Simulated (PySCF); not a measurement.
## Electronic structure of H8O4Si4 in real space

```csv
atom,x (Å),y (Å),z (Å)
Si,0.2150,-0.9283,2.0276
H,0.5582,-2.3632,1.8367
H,0.0945,-0.5803,3.4656
O,-1.2300,-0.6279,1.2935
Si,-2.2465,-0.1396,0.0924
H,-3.2667,-1.1973,-0.1252
H,-2.8715,1.1505,0.4860
O,-1.4134,0.0848,-1.3130
Si,-0.0433,0.2031,-2.2224
H,-0.2367,1.2834,-3.2230
H,0.2189,-1.1069,-2.8753
O,1.2495,0.5845,-1.2735
Si,2.0695,0.8645,0.1279
H,1.9853,2.3120,0.4581
H,3.4761,0.4260,-0.0562
O,1.4068,0.0008,1.3673
```

Geometry: PBE0-D3(BJ)/def2-SVP.

Level of theory: CAM-B3LYP/def2-SVPD, SCF density, gas phase in PySCF.

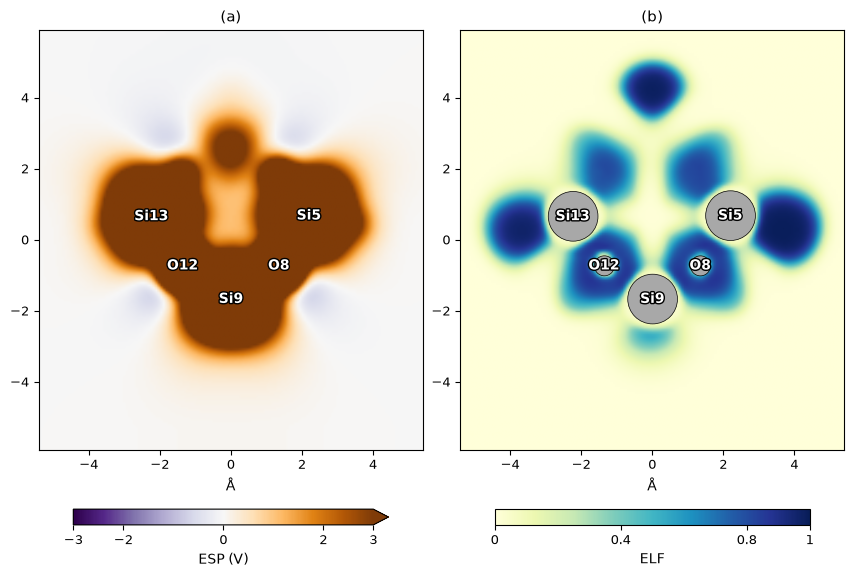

Figure 1. (a) electrostatic potential; (b) ELF on the plane of atoms Si9, O12 and Si13. Grey discs cover the atomic cores in the ELF map.

**Interpret the plot.**

Atoms in the plane: Si and O. Si–O (1.65 Å): the ELF peaks at about 0.85 between the atoms: a shared but strongly polarised pair. The ELF also peaks beside O12, O8, O16 and O4, away from the bonds: lone-pair regions. In this plane, outside the dense part of the molecule, the potential is most negative (−0.6 V) near O8.

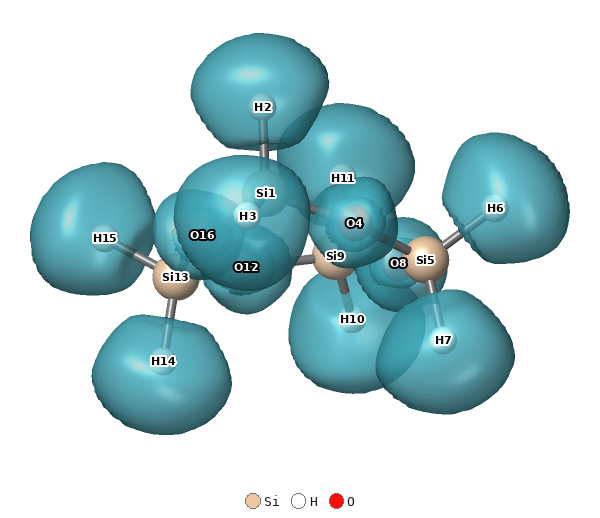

Figure 2. Isosurface of the electron localisation function at 0.8 (cyan), seen from one side. Only the valence region is drawn (cores and ρ < 0.01 e/Å³ removed).

**Identify the bonds, lone pairs and shells in this picture.**

The ELF exceeds this value in eight regions around hydrogen nuclei and four regions wrapped around O (its lone pairs, merged into a ring or cap). Along the contacts the grid gives the following. Si–H (1.48 Å): the ELF climbs to about 1 towards the hydrogen, as it does in any bond to H.

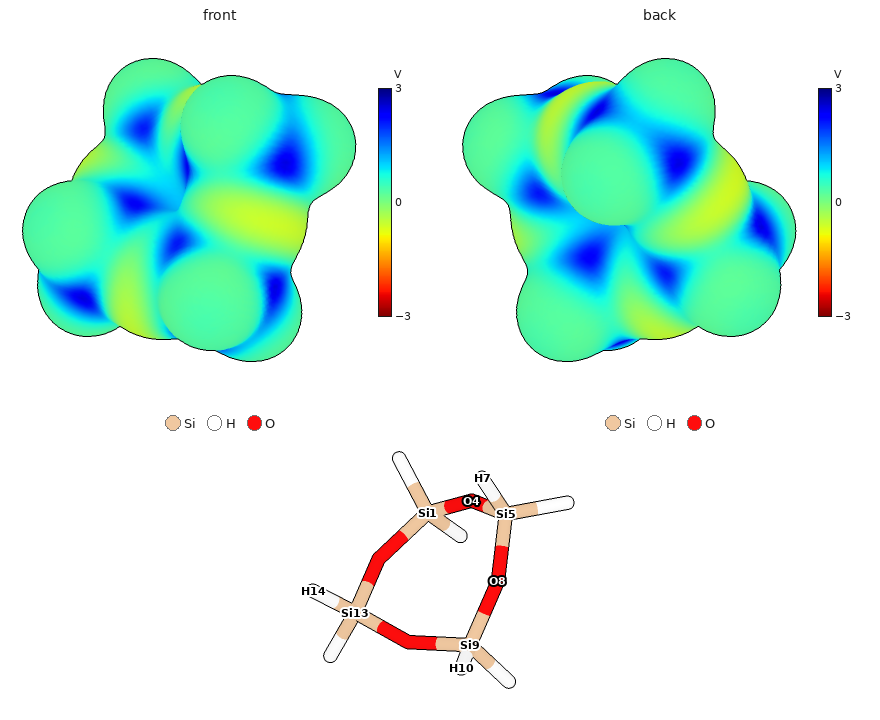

Figure 3. The electrostatic potential painted on the density surface at 0.004 e/bohr³, seen from the front and from behind; red is negative and blue positive. The bare structure is drawn below in the same view.

**Where is the surface potential most negative and most positive?**

The most negative region (about −0.6 V) lies over O8 and O16, the most positive (about +2.4 V) over Si1, Si5, Si9 and Si13.

**What dipole moment does the calculation give?**

Its dipole moment is 0.06 D.

The TDDFT CAM-B3LYP/def2-SVPD run behind this (16 atoms in its input) took 15 min on one thread of Intel Xeon at 2.5 GHz, with a peak memory of 1.6 GiB. The host was shared with other jobs.
